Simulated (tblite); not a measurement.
# Run report: C$_{6}$H$_{4}$F$_{2}$O, saddle-point search

The run: saddle-point search of C$_{6}$H$_{4}$F$_{2}$O (2,6-difluorophenol), SMILES Oc1c(F)cccc1F. Method and program: GFN2-xTB saddle search (eigenvector following) and harmonic vibrations, gas phase (tblite 0.8.0).

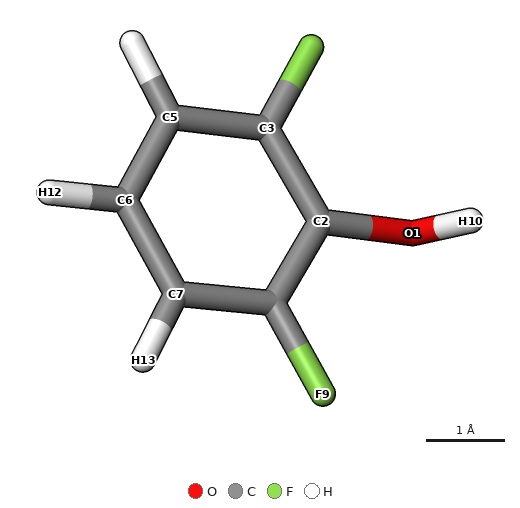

The structure as given in the input (stick view, seen at a tilt; atoms are numbered from 1 in the order of the input). Bond lengths as drawn: C–C 1.38 to 1.40 Å, C–F 1.35 Å, C–H 1.08 Å, C–O 1.37 Å and H–O 0.96 Å.

Input
```
{"job": {"xc": "GFN2-xTB", "basis": "xTB", "kind": "saddle"}, "charge": 0, "multiplicity": 1}
O      0.784352    -2.223455     0.816414
C      0.364347    -1.001264     0.369683
C      0.046064    -0.787698    -0.971208
F      0.264977    -1.786787    -1.844836
C     -0.471237     0.409953    -1.428420
C     -0.683352     1.441777    -0.530457
C     -0.368149     1.276919     0.806117
C      0.150149     0.070472     1.236994
F      0.473091    -0.077416     2.534715
H      1.744728    -2.286464     0.837266
H     -0.693786     0.519435    -2.476790
H     -1.092737     2.377880    -0.873928
H     -0.518448     2.066648     1.524450
```

The first line tells a small driver script what to run in tblite; the rest is the geometry in Å.

Command:
```bash
OMP_NUM_THREADS=1 python <driver script> task.json out
```

What the program printed
```
step      E/eV     max force
  0    -772.62389   0.0446
  1    -772.62373   0.0313
  2    -772.62375   0.0022
lowest wavenumbers (cm-1): -455.7 139.3 231.0 251.0 286.1 287.8
```

Trajectory as extended XYZ (Å, eV, eV/Å), 3 frames, from step=0 to step=2
```
13
Properties=species:S:1:pos:R:3:forces:R:3 step=0 energy=-772.62389
O     0.7844   -2.2235    0.8164    0.0020  -0.0080  -0.0090
C     0.3643   -1.0013    0.3697   -0.0040   0.0000   0.0250
C     0.0461   -0.7877   -0.9712   -0.0130  -0.0080  -0.0220
F     0.2650   -1.7868   -1.8448   -0.0090   0.0150  -0.0120
C    -0.4712    0.4100   -1.4284    0.0190   0.0280   0.0290
C    -0.6834    1.4418   -0.5305    0.0090  -0.0300  -0.0240
C    -0.3681    1.2769    0.8061   -0.0080   0.0240   0.0180
C     0.1501    0.0705    1.2370    0.0100  -0.0240   0.0000
F     0.4731   -0.0774    2.5347   -0.0020  -0.0140   0.0000
H     1.7447   -2.2865    0.8373    0.0170   0.0080   0.0280
H    -0.6938    0.5194   -2.4768   -0.0230  -0.0050  -0.0200
H    -1.0927    2.3779   -0.8739    0.0020   0.0050  -0.0060
H    -0.5184    2.0666    1.5245    0.0000   0.0080  -0.0060
13
Properties=species:S:1:pos:R:3:forces:R:3 step=1 energy=-772.62373
O     0.7908   -2.2184    0.8279    0.0310   0.0030  -0.0030
C     0.3638   -1.0011    0.3733   -0.0010  -0.0030   0.0020
C     0.0456   -0.7894   -0.9686    0.0000   0.0000   0.0000
F     0.2630   -1.7872   -1.8440    0.0000   0.0000   0.0000
C    -0.4695    0.4091   -1.4267    0.0000   0.0000  -0.0010
C    -0.6791    1.4424   -0.5310    0.0000   0.0000   0.0000
C    -0.3692    1.2787    0.8073    0.0000   0.0000   0.0000
C     0.1448    0.0703    1.2398    0.0000   0.0000   0.0000
F     0.4599   -0.0813    2.5387    0.0000   0.0000  -0.0010
H     1.7519   -2.2883    0.8128   -0.0310   0.0000   0.0020
H    -0.6991    0.5147   -2.4747    0.0000   0.0000   0.0010
H    -1.0834    2.3798   -0.8777    0.0000  -0.0010   0.0000
H    -0.5195    2.0708    1.5229    0.0000   0.0000   0.0000
13
Properties=species:S:1:pos:R:3:forces:R:3 step=2 energy=-772.62375
O     0.7912   -2.2181    0.8282    0.0020   0.0000   0.0010
C     0.3639   -1.0009    0.3734    0.0000   0.0000   0.0000
C     0.0457   -0.7893   -0.9684    0.0000   0.0000   0.0000
F     0.2633   -1.7872   -1.8438    0.0000   0.0000   0.0000
C    -0.4695    0.4090   -1.4266    0.0000   0.0000   0.0000
C    -0.6791    1.4424   -0.5310    0.0000   0.0000   0.0000
C    -0.3692    1.2787    0.8074    0.0000   0.0000   0.0000
C     0.1447    0.0704    1.2400    0.0000   0.0000   0.0000
F     0.4596   -0.0810    2.5389    0.0000   0.0000   0.0000
H     1.7515   -2.2891    0.8115   -0.0020   0.0000  -0.0010
H    -0.6991    0.5145   -2.4746    0.0000   0.0000   0.0000
H    -1.0833    2.3797   -0.8778    0.0000   0.0000   0.0000
H    -0.5197    2.0709    1.5229    0.0000   0.0000   0.0000
```

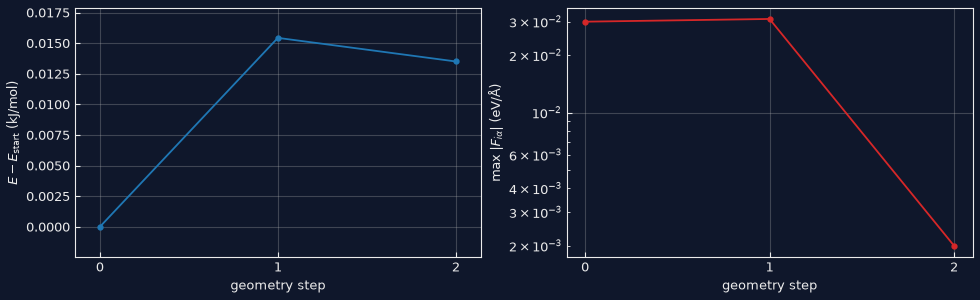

Progress of the saddle-point search, step by step (steps are counted from 0).

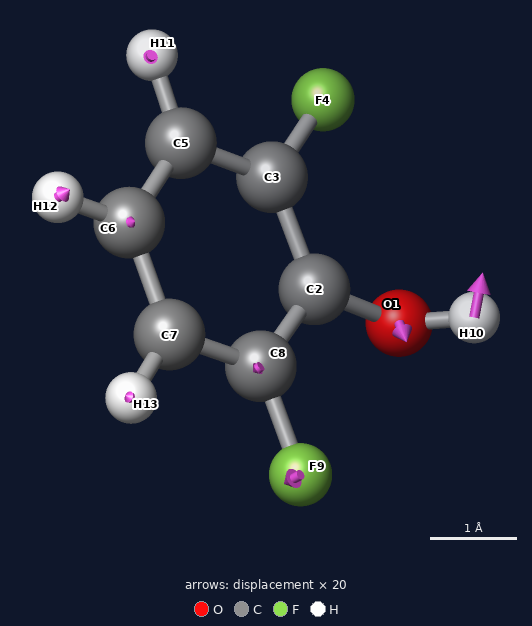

The starting structure with the displacements as pink arrows, magnified 20 times (ball-and-stick view, seen at a tilt). The two geometries are laid on each other by the best rigid fit. The atom that moves furthest after the best rigid fit is H10 (0.027 Å). By element the largest moves are H 0.027 Å, O 0.015 Å, F 0.015 Å, C 0.006 Å. Over 2 geometry steps the energy rises by 0.01 kJ/mol. The largest force component goes from 0.03 to 0.002 eV/Å. (Atoms are counted from 1 in the order of the input.)

Summary

| quantity | value |
| --- | --- |
| outcome | converged |
| total energy | −772.6237 eV |
| point group | Cs |
| hardware | 1 CPU thread, shared host |
| wall time | 1.3 s |
| peak memory | 0.19 GiB |

Hardware used: one thread of Arm Neoverse V1. The machine was shared with other jobs.
